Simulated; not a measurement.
**YbSe (Fm-3m): the equilibrium volume**

At what volume is YbSe (Fm-3m) free of pressure? The cell was built by placing the elements on the sites of a structure type; the runs don't test whether it is the stable form.

Method: DFT PBE+U (U_eff = 6 eV on Yb 4f), scalar-relativistic, plane waves, PAW.

1 further run of the same task is left out (set aside as unsound or not needed). Runs told in other sessions of the task aren't counted.

**1. The structure to begin with**

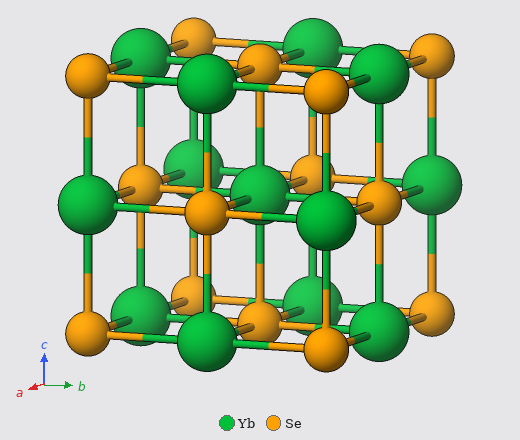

The starting structure, seen slightly off an axis (ytterbium green, selenium orange). Atoms on the faces are drawn again on the opposite ones. The cell drawn here is the conventional one.

As a file:

```
CELL_PARAMETERS angstrom
0.00000 3.03861 3.03861
3.03861 0.00000 3.03861
3.03861 3.03861 0.00000
ATOMIC_POSITIONS crystal
Yb 0.50000 0.50000 0.50000
Se 0.00000 0.00000 0.00000
```

**2. The first run (PBE+U, 6×6×6 mesh)**

The input, input.yaml:

```yaml
crystal:
  lattice:
    - [0.0, 3.0386059169, 3.0386059169]
    - [3.0386059169, 0.0, 3.0386059169]
    - [3.0386059169, 3.0386059169, 0.0]
  atoms:
    - { symbol: Yb, position: [0.5, 0.5, 0.5] }
    - { symbol: Se, position: [0.0, 0.0, 0.0] }
basis:
  ecutwfc: 420
kpoints:
  mp_grid: { grid: [6, 6, 6] }
hamiltonian:
  xc: pbe
  hubbard: { sites: [{ species: Yb, l: f, u_eff: 6.0 }] }
scf:
  occupations: { method: gaussian, width: 0.1 }
output:
  forces: true
  stress: true
  eigenvalues: true
```

Command:

```console
$ dft run input.yaml --threads 8 --pin off --max-ram 14336MiB --backend cpu --events-out ev --progress --plain --runs-dir out
```

The log of the run:

```text
Warning: RAYON_NUM_THREADS=8 ignored (pool sized by the plan → 8); use --threads N
Yb: projections on atomic orbitals take those of the free atom [Kr 4d10] 4f14 5s2 5p6 5d0 6s2, of charge +0.00 (hamiltonian.pseudopotentials.projection_atoms); the dataset's partial waves leave at most 1.5e-4 of an orbital's norm unspanned inside its sphere
Se: projections on atomic orbitals take those of the free atom [Ar] 3d10 4s2 4p4, of charge +0.00 (hamiltonian.pseudopotentials.projection_atoms); the dataset's partial waves leave at most 2.3e-6 of an orbital's norm unspanned inside its sphere
Engine: dft, x86_64-unknown-linux-gnu
Pseudopotentials: kind: paw
Pseudopotential: Yb, paw, valence charge 24, recommended cutoff 420 eV (normal), Yb.paw
Pseudopotential: Se, paw, valence charge 16, recommended cutoff 420 eV (normal), Se.paw
Functional definition: PBE
  parameter kappa = 0.804
  parameter beta = 0.06672455060314922
  exchange = pbe_x(kappa = kappa, mu = beta*pi^2/3)
  correlation = pbe_c(beta = beta)
Crystal: 2 atoms, lattice volume = 56.112 Å³
Basis set: ecut = 420 eV, 1067 PW (Γ), exchange–correlation on 60×60×60 points (8 copies of the dense FFT grid, shifted against one another)
Bands: 24, of which v1, the nominal top of the filled ones, is band 20 counted from 1 (19 counted from 0)
Symmetry: 48 space group operations
Space group: Fm-3m (ITA 225), of the structure as read, at distance tolerance 3.8e-5 Å
k-points: 16 of 216
Non-local potential: Yb, projectors of the file, l = 0: 3, l = 1: 2, l = 2: 2, l = 3: 3
Non-local potential: Se, projectors of the file, l = 0: 2, l = 1: 2, l = 2: 3, l = 3: 1
PAW form: soft (Blöchl's): semilocal exchange-correlation on the pseudo side does not see the compensation charge
PAW one-centre angular grid: Yb, 590 points (default); XC on 64 Gauss nodes
PAW one-centre angular grid: Se, 590 points (default); XC on 64 Gauss nodes
Initial density: superposition of atomic densities (chi_scale 0.1, normalization cell)
Initial wavefunctions: pseudopotential atomic-orbital guess
Functional: x = pbe(κ = 0.804, μ = 0.2195149727645171), c = pbe(β = 0.06672455060314922)
SCF iter   1: F=—  HF=-19267.996280 eV  |F-HF|=—  |Δ(HF+E_count)|=         —  Δρ=4.75e-2  dr2=1.26e0  ethr=3.10e-3  ⟨swp⟩=5.1  Hψ=1573  notcnv=0
preconditioner: auto → none  [insulator: Δε(μ)=2.203 eV  Ē_g=11.853 eV  σ=0.100 eV  W_gap=1.00  n_scr=14 (ndim 8)  ℏωp=26.2 eV  f_vac=0.000  D(μ)=0.00/eV (n_scr^D=0)  ε∞_Penn≈5.9]
SCF iter   2: F=—  HF=-19268.006476 eV  |F-HF|=—  |Δ(HF+E_count)|=   1.02e-2  Δρ=3.61e-2  dr2=5.44e-1  ethr=3.10e-3  ⟨swp⟩=2.9  Hψ=1014  notcnv=0
SCF iter   3: F=—  HF=-19267.712528 eV  |F-HF|=—  |Δ(HF+E_count)|=   2.94e-1  Δρ=1.83e-2  dr2=1.63e-1  ethr=1.36e-3  ⟨swp⟩=3.1  Hψ=1017  notcnv=0
SCF iter   4: F=—  HF=-19267.694457 eV  |F-HF|=—  |Δ(HF+E_count)|=   1.81e-2  Δρ=5.01e-3  dr2=1.44e-2  ethr=4.07e-4  ⟨swp⟩=2.1  Hψ=851  notcnv=0
SCF iter   5: F=—  HF=-19267.698451 eV  |F-HF|=—  |Δ(HF+E_count)|=   3.99e-3  Δρ=8.70e-4  dr2=3.27e-4  ethr=3.60e-5  ⟨swp⟩=2.0  Hψ=619  notcnv=0
SCF iter   6: F=—  HF=-19267.698537 eV  |F-HF|=—  |Δ(HF+E_count)|=   8.60e-5  Δρ=2.47e-4  dr2=2.33e-5  ethr=8.16e-7  ⟨swp⟩=2.1  Hψ=717  notcnv=0
SCF iter   7: F=—  HF=-19267.698572 eV  |F-HF|=—  |Δ(HF+E_count)|=   3.46e-5  Δρ=3.94e-5  dr2=4.38e-7  ethr=5.83e-8  ⟨swp⟩=2.3  Hψ=642  notcnv=0
SCF iter   8: F=-19267.698573 eV  HF=-19267.698573 eV  |F-HF|=8.95e-10  |Δ(HF+E_count)|=   7.77e-7  Δρ=3.52e-6  dr2=5.16e-9  ethr=2.50e-10  ⟨swp⟩=8.3  Hψ=2236  notcnv=0
SCF 1 converged in 8 iterations: F = -19267.698573 eV  dr2 = 5.16e-9
SCF converged after 8 iterations
Free energy (F): -19267.698573 eV
Harris-Foulkes:  -19267.698573 eV  (|F-HF|=8.95e-10)
Internal energy: -19267.698573 eV  (E = F + TS)
E sigma→0 (E₀):  -19267.698573 eV
Fermi energy:    10.363546 eV
--- Per-component energies (eV) ---
  E_band       = -359.513828
  E_kinetic    = 469.788411
  E_local      = -8532.674105  (includes V_loc(G=0)·N_el)
  E_nonlocal   = -30.617898
  E_hartree    = 3877.027228
  E_xc         = -266.559758
  E_vxc        = -300.331034  (∫ρ·V_xc dr)
  E_hubbard    = 0.082108  (on-site DFT+U / exact-exchange correction)
  E_vhub       = -41.753670  (the Hubbard potential's part of the band-sum identity)
  E_paw        = -9273.973377  (= ΣΔE_a)
  E_vpaw       = 322.027577  (= ΣTr[D̂ρ^β])
  E_aug_tail   = -0.000599  (compensation charges beyond the density's cutoff)
  E_ewald      = -5510.770582
  E_smearing   = -0.000000  (= −TS)
  E_closure    = -0.000000  (closes the sum)
  Σ components = -19267.698573   (vs F -19267.698573, Δ=0.00e0)
--- Forces (eV/Å), atoms counted from 1 ---
  atom   1  Yb     0.00000000    -0.00000000     0.00000000
  atom   2  Se    -0.00000000     0.00000000     0.00000000
  max |Σ_I F_I| component: 1.74e-28 eV/Å
--- Stress (GPa, compression-positive) ---
       -2.322740      -0.000000      -0.000000
        0.000000      -2.322740       0.000000
       -0.000000      -0.000000      -2.322740
  P = ⅓ Tr σ = -2.3227 GPa (-23.227 kbar)
--- Band table (eV; the first three rows and the last of 16) ---
  k-point 0: bands = ["-39.8557", "-36.9031", "-36.9031", "-36.8983", "-36.8983", "-36.8983", "-12.3865", "-12.3865", "-12.3865", "-2.7213", "8.1728", "8.1728", "8.1728", "8.7698", "8.8657", "8.8657", "8.8657", "9.6453", "9.6453", "9.6453", "11.3982", "13.0119", "13.0119", "13.0119"]
  k-point 1: bands = ["-39.8552", "-36.9031", "-36.9031", "-36.8983", "-36.8983", "-36.8983", "-12.4155", "-12.3887", "-12.3887", "-2.5650", "7.4507", "8.0951", "8.0951", "8.7809", "8.8473", "8.8473", "8.8664", "9.0955", "9.3168", "9.3168", "12.3917", "13.4608", "13.4608", "13.5613"]
  k-point 2: bands = ["-39.8542", "-36.9031", "-36.9031", "-36.8983", "-36.8983", "-36.8983", "-12.4725", "-12.3930", "-12.3930", "-2.2300", "6.1920", "7.8758", "7.8758", "8.7908", "8.8119", "8.8119", "8.8677", "8.8951", "8.9459", "8.9459", "13.0050", "14.5661", "14.5661", "15.2810"]
  k-point 15: bands = ["-39.8532", "-36.9031", "-36.9029", "-36.8983", "-36.8982", "-36.8982", "-12.4596", "-12.4341", "-12.4253", "-2.1367", "6.9654", "7.2992", "7.4840", "8.8130", "8.8282", "8.8309", "8.8477", "8.8504", "8.9116", "8.9779", "12.4851", "13.8875", "15.0504", "15.8734"]
Occupation matrices written to <dir>
```

It took 0.57 s on 8 threads of Intel Xeon Platinum 8488C (Sapphire Rapids), shared host; peak memory 0.47 GiB.

Result: volume 28.056 Å³/atom, pressure -2.32 GPa, mesh gap 1.44 eV.

[end of part 1 of 2]
